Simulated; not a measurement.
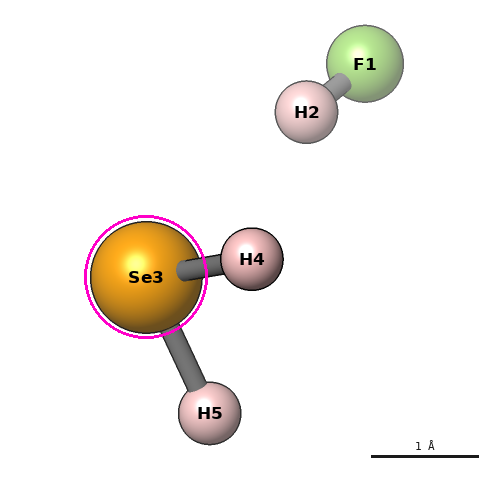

Figure made from data computed with an electronic-structure code.

Orthographic view. Distant atoms are faded towards the background colour. Geometry: a pair of rigid molecules at a changed separation.

Which atoms are bonded to the circled atom?

The circled atom is Se3; it is bonded to H4, H5.

Which atom is nearest the viewer?

H4, 1.8 Å in front of the mean position.

Which atom is farthest from the viewer?

F1, 1.8 Å behind the mean position.

Time and hardware: the PBE-D4/def2-TZVPPD run behind this (5 atoms in its input) took 0.85 s of wall time on 2 threads of Intel Xeon Platinum 8488C. The host was shared, so the time is rough. The program was a development build.
